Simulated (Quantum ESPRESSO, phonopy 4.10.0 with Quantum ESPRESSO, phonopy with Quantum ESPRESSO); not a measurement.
# WSe2, 1 layer: phonons by finite displacements

How does WSe2, 1 layer vibrate?

Method: DFT PBEsol+D3(BJ), plane waves, GBRV ultrasoft pseudopotentials (first level), in Quantum ESPRESSO 7.5.

## Step 1: The structure

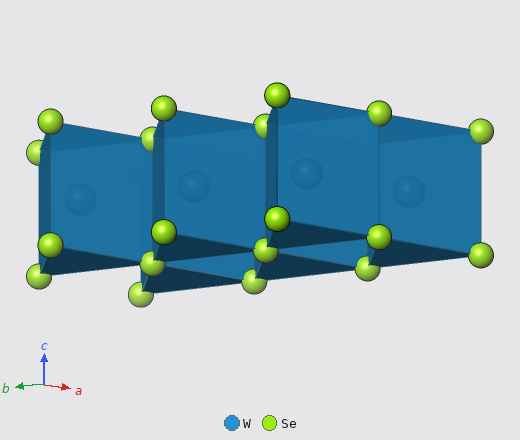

The cell as given, from a free direction (tungsten blue, selenium green). 2×3×1 cells are drawn. Some periodic images of atoms are drawn too.

The cell holds 3 atoms: 1 W and 2 Se. Cell: a = 3.280 Å, b = 3.280 Å, c = 18.360 Å, α = 90.0°, β = 90.0°, γ = 120.0°. Vacuum lies along c.

Coordinates:

```
CELL_PARAMETERS angstrom
1.64000 -2.84056 0.00000
1.64000 2.84056 0.00000
0.00000 0.00000 18.36000
ATOMIC_POSITIONS crystal
W 0.33333 0.66667 0.50000
Se 0.66667 0.33333 0.59150
Se 0.66667 0.33333 0.40850
```

## Step 2: Relaxing the cell, Quantum ESPRESSO PBEsol+D3(BJ)

A level has its own equilibrium cell, which is sought here; levels that aren't relaxed below take the first one's cell. Plane waves with GBRV ultrasoft potentials: the basis doesn't move with the atoms and converges with the cutoff.

File relax.py:

```python
import os
import numpy as np
from ase.io import read, write
from ase.calculators.espresso import Espresso, EspressoProfile
from ase.constraints import FixSymmetry
from ase.optimize import BFGS
from ase.filters import FrechetCellFilter

def calculator(label):
    return Espresso(profile=EspressoProfile(command='mpirun -n 4 pw.x -nk 4', pseudo_dir=os.path.abspath('pseudo')), directory=label,
                    pseudopotentials={'W': 'W.upf', 'Se': 'Se.upf'}, kpts=(9, 9, 1),
                    input_data=dict(ecutwfc=54.0, ecutrho=324.0, occupations='smearing', smearing='gaussian', degauss=0.002, conv_thr=1e-10,
                                    mixing_beta=0.7, electron_maxstep=200, tprnfor=True, tstress=True, disk_io='none', vdw_corr='dft-d3', dftd3_version=4))

atoms = read('POSCAR')
atoms.set_constraint(FixSymmetry(atoms, symprec=1e-3))
atoms.calc = calculator('relax')
opt = BFGS(FrechetCellFilter(atoms, mask=[1, 1, 0, 0, 0, 1]), trajectory='relax.traj')
if not opt.run(fmax=0.002, steps=80):
    raise RuntimeError('relaxation not converged')
print('cell', atoms.cell.cellpar().round(4), 'volume per atom', round(atoms.get_volume() / len(atoms), 4))
```

File POSCAR:

```
W  Se
 1.0000000000000000
     1.6399999999999999   -2.8405633244129582    0.0000000000000000
     1.6399999999999999    2.8405633244129582    0.0000000000000000
     0.0000000000000000    0.0000000000000000   18.3599999999999994
 W   Se 
   1   2
Direct
  0.3333333333333333  0.6666666666666666  0.5000000000000000
  0.6666666666666666  0.3333333333333333  0.5915032679738562
  0.6666666666666666  0.3333333333333333  0.4084967320261438
```

Command:

```bash
$ python relax.py
```

The program printed:

```text
[clock times left out]
Step          Energy          fmax
BFGS:    0    -3344.864903        0.438619
BFGS:    1    -3344.870935        0.335231
BFGS:    2    -3344.877690        0.127633
BFGS:    3    -3344.878203        0.114347
BFGS:    4    -3344.879743        0.001461
cell [  3.242   3.242  18.36   90.     90.    120.   ] volume per atom 55.7057
```

Elapsed: 2.8 min, on 4 MPI ranks of Arm Neoverse N1, shared host; 11 min of CPU time.

Step by step:

```tsv
step	energy less that of the first step (eV)	largest force (eV/Å)	volume (Å³)
1	0.0000	0.2368	171.06
2	-0.0060	0.1317	170.35
3	-0.0128	0.1276	168.37
4	-0.0133	0.1143	168.18
5	-0.0148	0.0015	167.12
```

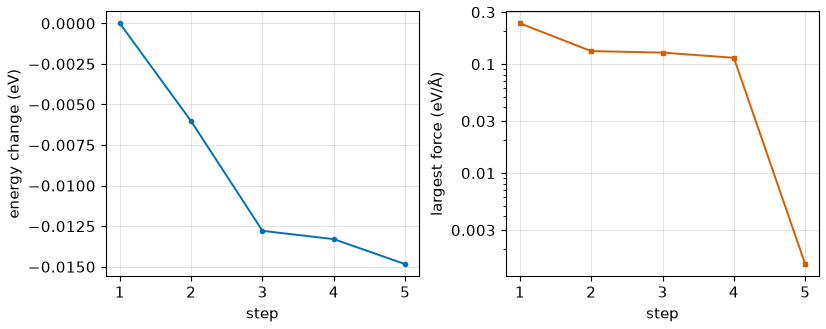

Energy and largest force along the relaxation.

```tsv
cell as run	before	after	change
a (Å)	3.280	3.242	-1.2 %
b (Å)	3.280	3.242	-1.2 %
```

The relaxed structure:

```
CELL_PARAMETERS angstrom
1.62098 -2.80763 0.00000
1.62098 2.80763 0.00000
0.00000 0.00000 18.36000
ATOMIC_POSITIONS crystal
W 0.33333 0.66667 0.50000
Se 0.66667 0.33333 0.59157
Se 0.66667 0.33333 0.40843
```

Numbers from this step:

* area per atom: 3.034 Å²

The cutoff is raised for this step, since the stress converges more slowly than the forces and a low one would shrink the cell.

## Step 3: Forces on displaced supercells, Quantum ESPRESSO PBEsol+D3(BJ) (own cell)

Moving one atom of a 3×3×1 supercell by 0.02 Å and reading all forces gives a row of force constants; symmetry keeps the number of cells small.

File forces.py:

```python
import os
import numpy as np
from ase.io import read, write
from ase.calculators.espresso import Espresso, EspressoProfile
from glob import glob

def calculator(label):
    return Espresso(profile=EspressoProfile(command='mpirun -n 4 pw.x', pseudo_dir=os.path.abspath('pseudo')), directory=label,
                    pseudopotentials={'W': 'W.upf', 'Se': 'Se.upf'}, kpts=(3, 3, 1),
                    input_data=dict(ecutwfc=40.0, ecutrho=240.0, occupations='smearing', smearing='gaussian', degauss=0.002, conv_thr=1e-10,
                                    mixing_beta=0.7, electron_maxstep=200, tprnfor=True, tstress=False, disk_io='none', vdw_corr='dft-d3', dftd3_version=4))

forces = []
for name in sorted(glob('POSCAR-*')):
    atoms = read(name, format='vasp')
    atoms.calc = calculator(name.replace('POSCAR', 'disp'))
    forces.append(atoms.get_forces())
    print(name, 'energy', round(atoms.get_potential_energy(), 6), 'eV  largest force', round(float(abs(forces[-1]).max()), 5), 'eV/A', flush=True)
np.save('forces.npy', np.array(forces))
```

File POSCAR:

```
W  Se
 1.0000000000000000
     1.6209839077794632   -2.8076264865255736    0.0000000000000000
     1.6209839077794632    2.8076264865255736    0.0000000000000000
     0.0000000000000000    0.0000000000000000   18.3599999999999959
 W   Se 
   1   2
Direct
  0.3333333333333333  0.6666666666666666  0.5000000000000000
  0.6666666666666666  0.3333333333333333  0.5915692000000000
  0.6666666666666666  0.3333333333333333  0.4084308000000000
```

File displace.py:

```python
import phonopy
from phonopy.interface.calculator import read_crystal_structure, write_supercells_with_displacements

cell, info = read_crystal_structure('POSCAR', interface_mode='vasp')
ph = phonopy.Phonopy(cell, supercell_matrix=[3, 3, 1], primitive_matrix='P')
ph.generate_displacements(distance=0.02, is_diagonal=False)
write_supercells_with_displacements('vasp', ph.supercell, ph.supercells_with_displacements)
ph.save('phonopy_disp.yaml')
print(len(ph.supercells_with_displacements), 'displaced supercells of', len(ph.supercell), 'atoms')
```

Command:

```bash
$ python displace.py
$ python forces.py
```

The program printed:

```text
POSCAR-001 energy -30103.220527 eV  largest force 0.39969 eV/A
POSCAR-002 energy -30103.219507 eV  largest force 0.56244 eV/A
POSCAR-003 energy -30103.222764 eV  largest force 0.20312 eV/A
POSCAR-004 energy -30103.222339 eV  largest force 0.28444 eV/A
POSCAR-005 energy -30103.221954 eV  largest force 0.3126 eV/A
```

It took 84 min on 4 MPI ranks.

The largest force components lie between 0.20 and 0.56 eV/Å. The forces are taken at 40 Ry, well under the cutoff of the relaxation, so they carry a larger basis error.

## Step 4: Force constants by phonopy, Quantum ESPRESSO PBEsol+D3(BJ) (own cell)

Forces over shifts give the constants, symmetry fills in the rest, and the drift of the forces is removed so that the acoustic modes vanish at Γ. Only wavevectors that fit the supercell are exact.

File phonons.py:

```python
import numpy as np
import phonopy

ph = phonopy.load('phonopy_disp.yaml', produce_fc=False, is_nac=False)
f = np.load('forces.npy')
ph.forces = f - f.mean(axis=1, keepdims=True)
ph.produce_force_constants()
ph.symmetrize_force_constants()
ph.run_mesh([3, 3, 1], is_gamma_center=True)
for q, w, x in zip(ph.mesh.qpoints, ph.mesh.weights, ph.mesh.frequencies):
    print('q', np.round(q, 4), 'weight', w, 'THz', np.round(x, 3))
ph.run_mesh([15, 15, 1], is_gamma_center=True)
ph.run_thermal_properties(temperatures=[100, 300], cutoff_frequency=0.05)
for t, F, S, C in zip(*ph.thermal_properties.thermal_properties):
    print(f'T {t:.0f} K  F {F:.3f} kJ/mol  S {S:.3f} J/K/mol  Cv {C:.3f} J/K/mol')
```

Command:

```bash
$ python phonons.py
```

The program printed:

```text
q [0. 0. 0.] weight 1 THz [-0.    -0.     0.     5.255  5.255  7.493  7.493  7.518  9.386]
q [0.3333 0.     0.    ] weight 6 THz [2.711 2.764 3.827 5.698 6.537 6.722 7.393 8.108 8.198]
q [0.3333 0.3333 0.    ] weight 2 THz [2.986 3.747 4.289 6.317 6.456 6.504 7.758 7.784 7.842]
T 100 K  F 9.261 kJ/mol  S 27.803 J/K/mol  Cv 41.545 J/K/mol
T 300 K  F -3.365 kJ/mol  S 91.787 J/K/mol  Cv 69.113 J/K/mol
```

Worked out from the results:

* share of modes beyond 3i cm⁻¹ on the dense interpolated mesh: 0
* mean frequency: 191.1 cm⁻¹
* lowest frequency on the path: 0 cm⁻¹
* highest optical zone-centre mode (no LO-TO term): 313.1 cm⁻¹
* lowest optical zone-centre mode: 175.3 cm⁻¹
* lowest mode on the q mesh (acoustic ones at the zone centre apart): 90.42 cm⁻¹
* zero-point energy per atom: 35.52 meV
* heat capacity at 300 K: 23.07 J/(mol atoms K)
* vibrational entropy at 300 K: 30.76 J/(mol atoms K)

No LO-TO term; unit eigenvectors of the mass-weighted matrix. Modes at Γ, with each element's share of the kinetic energy:

```tsv
mode	frequency (cm⁻¹)	W %	Se %
1	0.0	54	46
2	0.0	54	46
3	0.0	54	46
4	175.3	0	100
5	175.3	0	100
6	249.9	46	54
7	249.9	46	54
8	250.8	0	100
9	313.1	46	54
```

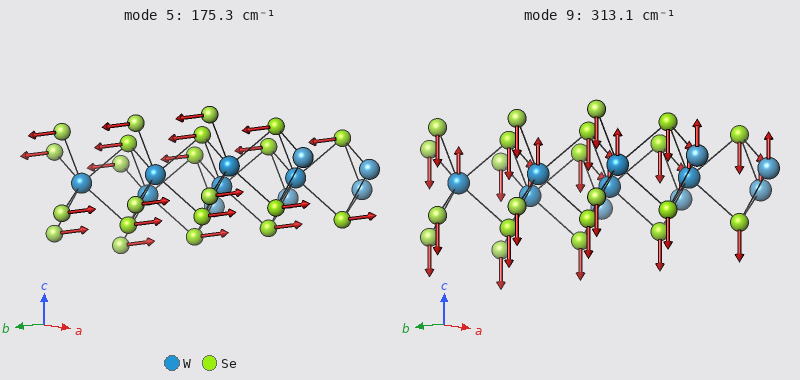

Displacement patterns of modes 5 and 9 at Γ; arrows are exaggerated. 2×3×1 cells are drawn. Some periodic images of atoms are drawn too.

Frequencies (cm⁻¹) at each irreducible wavevector; negative means imaginary. Frequencies by wavevector:

```tsv
q (fractions)	star	mode 1	mode 2	mode 3	mode 4	mode 5	mode 6	mode 7	mode 8	mode 9
0 0 0	1	0	0	0	175.3	175.3	249.9	249.9	250.8	313.1
0.3333 0 0	6	90.42	92.19	127.7	190.1	218.1	224.2	246.6	270.4	273.5
0.3333 0.3333 0	2	99.62	125	143.1	210.7	215.3	217	258.8	259.7	261.6
```

Phonopy, no LO-TO term. The phonon branches at the labelled points (cm⁻¹):

```tsv
point	branch 1	branch 2	branch 3	branch 4	branch 5	branch 6	branch 7	branch 8	branch 9
Γ	0	0	0	175	175	250	250	251	313
M	103	122	133	195	216	230	245	266	269
K	100	125	143	211	215	217	259	260	262
Γ	0	0	0	175	175	250	250	251	313
```

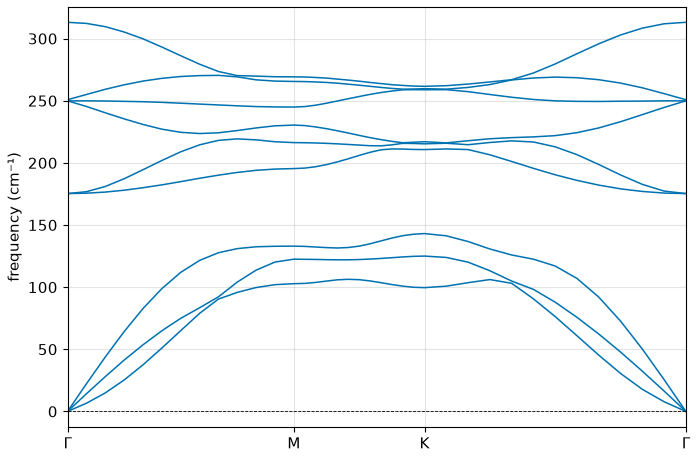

Phonon branches along the path.

The phonon density of states has structure finer than the step of the table below, so its rows give means over 20 cm⁻¹, whole bins alone (the curve runs from -10 to 332 cm⁻¹). Peaks (cm⁻¹: height): Se 104.2: 0.0302, 194.6: 0.0473, 218.3: 0.122, 248.5: 0.0559, 267.9: 0.101; W 104.2: 0.0454, 130.0: 0.0337, 248.5: 0.0508, 267.9: 0.0559.

Phonopy on the run's constants, 21x21x1 mesh, Gaussian sigma 2.4 cm-1. The phonon density of states by wavenumber; means over each step; values in 1/cm⁻¹/cell:

```tsv
wavenumber (cm⁻¹)	Se	W
0	4.3e-4	4.9e-4
20	0.00241	0.00268
40	0.00367	0.00396
60	0.00598	0.00638
80	0.00873	0.00947
100	0.0198	0.0267
120	0.0176	0.0234
140	0.00781	0.0105
160	3.7e-5	8.0e-7
180	0.0209	5.8e-5
200	0.0382	3.4e-4
220	0.0809	0.00182
240	0.0200	0.0133
260	0.0532	0.0355
280	0.0153	0.0108
300	0.00436	0.00390
320	6.4e-4	5.5e-4
```

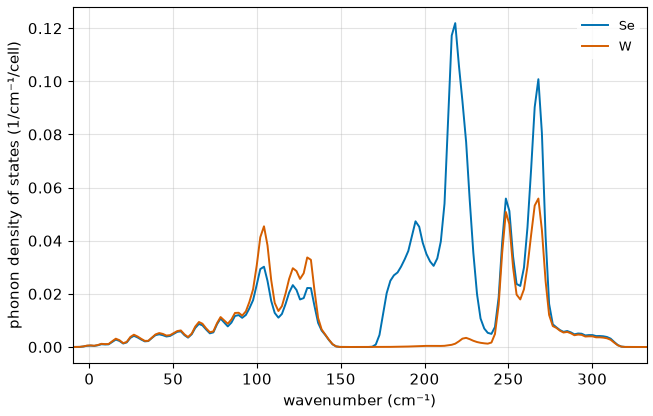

Phonon density of states, plotted against wavenumber.

Harmonic thermodynamic functions per atom, summed by phonopy over a mesh off the zone centre; melting is ignored. Thermodynamic functions:

```tsv
T (K)	F_vib (meV/atom)	S (J/mol-atom/K)	C_V (J/mol-atom/K)
0	35.52	0	0
50	35.02	2.876	5.444
100	31.9	9.394	13.88
200	15.44	21.77	21.04
300	-12.03	30.76	23.07
400	-47.57	37.52	23.86
500	-89.34	42.89	24.24
600	-136.2	47.34	24.45
700	-187.2	51.12	24.58
800	-241.9	54.4	24.67
900	-299.9	57.31	24.72
1000	-360.6	59.92	24.77
```

The lowest mode on the 3×3×1 mesh, acoustic ones at Γ apart, lies at 90 cm⁻¹.

## Step 5: Relaxing the cell, Quantum ESPRESSO PBEsol+D2

A level has its own equilibrium cell, which is sought here; levels that aren't relaxed below take the first one's cell. Plane waves with GBRV ultrasoft potentials: the basis doesn't move with the atoms and converges with the cutoff.

The potential files stay those of the level before.

This step: DFT PBEsol+D2, plane waves, GBRV ultrasoft pseudopotentials (Quantum ESPRESSO 7.5).

relax.py, as its differences from that of step 2:

```diff
@@ -12,3 +12,3 @@
                     input_data=dict(ecutwfc=54.0, ecutrho=324.0, occupations='smearing', smearing='gaussian', degauss=0.002, conv_thr=1e-10,
-                                    mixing_beta=0.7, electron_maxstep=200, tprnfor=True, tstress=True, disk_io='none', vdw_corr='dft-d3', dftd3_version=4))
+                                    mixing_beta=0.7, electron_maxstep=200, tprnfor=True, tstress=True, disk_io='none', vdw_corr='grimme-d2'))
```

POSCAR is that of step 3.

Command:

```bash
$ python relax.py
```

The program printed:

```text
[clock times left out]
Step          Energy          fmax
BFGS:    0    -3345.097749        0.253738
BFGS:    1    -3345.099514        0.215233
BFGS:    2    -3345.105390        0.127667
BFGS:    3    -3345.105887        0.102813
BFGS:    4    -3345.106540        0.012855
BFGS:    5    -3345.106543        0.002508
BFGS:    6    -3345.106542        0.000057
cell [  3.2766   3.2766  18.36    90.      90.     120.    ] volume per atom 56.9039
```

It took 3.8 min on 4 MPI ranks.

The steps of the relaxation:

```tsv
step	energy less that of the first step (eV)	largest force (eV/Å)	volume (Å³)
1	0.0000	0.0303	167.12
2	-0.0018	0.0494	167.52
3	-0.0076	0.1277	170.15
4	-0.0081	0.1028	170.45
5	-0.0088	0.0129	170.81
6	-0.0088	0.0012	170.74
7	-0.0088	0.0001	170.71
```

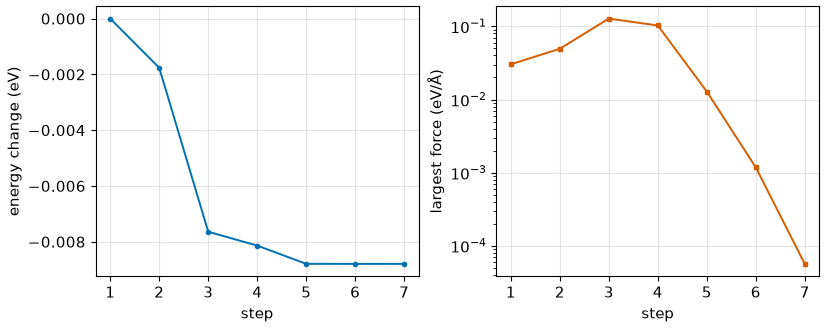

Energy and largest force along the relaxation.

```tsv
cell as run	before	after	change
a (Å)	3.242	3.277	+1.1 %
b (Å)	3.242	3.277	+1.1 %
```

The atoms that moved most (Å, along periodic axes as changes of fractional coordinates times the final cell, across vacuum about the mean position):

```tsv
atom	dx	dy	dz	length
Se2	0.000	0.000	-0.015	0.015
Se3	0.000	0.000	0.015	0.015
```

Final coordinates:

```cif
data_structure
_symmetry_space_group_name_H-M 'P 1'
_symmetry_Int_Tables_number 1
_cell_length_a 3.2766
_cell_length_b 3.2766
_cell_length_c 18.3600
_cell_angle_alpha 90.000
_cell_angle_beta 90.000
_cell_angle_gamma 120.000
_cell_volume 170.71
loop_
_atom_site_label
_atom_site_type_symbol
_atom_site_fract_x
_atom_site_fract_y
_atom_site_fract_z
_atom_site_occupancy
W1 W 0.33333 0.66667 0.50000 1
Se2 Se 0.66667 0.33333 0.59076 1
Se3 Se 0.66667 0.33333 0.40924 1
```

Numbers from this step:

```
area per atom : 3.099 Å²
```

The cutoff is raised for this step, since the stress converges more slowly than the forces and a low one would shrink the cell.

## Step 6: Displaced cells, Quantum ESPRESSO PBEsol+D2 (own cell)

forces.py, as its differences from that of step 3:

```diff
@@ -10,3 +10,3 @@
                     input_data=dict(ecutwfc=40.0, ecutrho=240.0, occupations='smearing', smearing='gaussian', degauss=0.002, conv_thr=1e-10,
-                                    mixing_beta=0.7, electron_maxstep=200, tprnfor=True, tstress=False, disk_io='none', vdw_corr='dft-d3', dftd3_version=4))
+                                    mixing_beta=0.7, electron_maxstep=200, tprnfor=True, tstress=False, disk_io='none', vdw_corr='grimme-d2'))
```

File POSCAR:

```
W  Se
 1.0000000000000000
     1.6383246943145320   -2.8376616098475194    0.0000000000000000
     1.6383246943145324    2.8376616098475194    0.0000000000000000
     0.0000000000000000    0.0000000000000000   18.3599999999999959
 W   Se 
   1   2
Direct
  0.3333333333333334  0.6666666666666667  0.5000000000000000
  0.6666666666666667  0.3333333333333334  0.5907637000000000
  0.6666666666666667  0.3333333333333334  0.4092363000000000
```

displace.py is that of step 3.

Command:

```bash
$ python displace.py
$ python forces.py
```

The program printed:

```text
POSCAR-001 energy -30105.260625 eV  largest force 0.36042 eV/A
POSCAR-002 energy -30105.259392 eV  largest force 0.53724 eV/A
POSCAR-003 energy -30105.262539 eV  largest force 0.19131 eV/A
POSCAR-004 energy -30105.262012 eV  largest force 0.27908 eV/A
POSCAR-005 energy -30105.261692 eV  largest force 0.30333 eV/A
```

Wall time 85 min (4 MPI ranks); 5.6 h of CPU time.

The largest force components lie between 0.19 and 0.54 eV/Å. The forces are taken at 40 Ry, well under the cutoff of the relaxation, so they carry a larger basis error.

## Step 7: From forces to phonons, Quantum ESPRESSO PBEsol+D2 (own cell)

phonons.py is that of step 4.

Command:

```bash
$ python phonons.py
```

The program printed:

```text
q [0. 0. 0.] weight 1 THz [-0.    -0.     0.     5.187  5.187  7.405  7.405  7.47   9.304]
q [0.3333 0.     0.    ] weight 6 THz [2.409 2.567 3.468 5.558 6.352 6.549 7.229 7.957 8.055]
q [0.3333 0.3333 0.    ] weight 2 THz [2.52  3.464 3.932 6.173 6.25  6.289 7.504 7.556 7.724]
T 100 K  F 8.769 kJ/mol  S 30.417 J/K/mol  Cv 42.938 J/K/mol
T 300 K  F -4.500 kJ/mol  S 95.255 J/K/mol  Cv 69.408 J/K/mol
```

Worked out from the results:

* mean frequency: 184.4 cm⁻¹
* highest optical zone-centre mode (no LO-TO term): 310.3 cm⁻¹
* lowest optical zone-centre mode: 173.0 cm⁻¹
* lowest mode on the q mesh (acoustic ones at the zone centre apart): 80.36 cm⁻¹
* zero-point energy per atom: 34.29 meV
* heat capacity at 300 K: 23.17 J/(mol atoms K)
* vibrational entropy at 300 K: 31.92 J/(mol atoms K)

No LO-TO term; unit eigenvectors of the mass-weighted matrix. Modes at Γ, with each element's share of the kinetic energy:

```tsv
mode	frequency (cm⁻¹)	W %	Se %
1	0.0	54	46
2	0.0	54	46
3	0.0	54	46
4	173.0	0	100
5	173.0	0	100
6	247.0	46	54
7	247.0	46	54
8	249.2	0	100
9	310.3	46	54
```

Frequencies (cm⁻¹) at each irreducible wavevector; negative means imaginary. Frequencies by wavevector:

```tsv
q (fractions)	star	mode 1	mode 2	mode 3	mode 4	mode 5	mode 6	mode 7	mode 8	mode 9
0 0 0	1	0	0	0	173	173	247	247	249.2	310.3
0.3333 0 0	6	80.36	85.62	115.7	185.4	211.9	218.5	241.1	265.4	268.7
0.3333 0.3333 0	2	84.04	115.5	131.2	205.9	208.5	209.8	250.3	252	257.6
```

[end of part 1 of 2]

[Host names and launcher messages were left out of these logs when they were recorded.]

[Logs are printed without paths, hosts, clocks, repeated set-up lines and the standing remarks that a program may print on its own settings, such as how far it seeks lower states.]

[Hosts, paths, dates, database ids (printed as entryN), source tags and the programs' standing remarks are cut or masked in the printed files.]
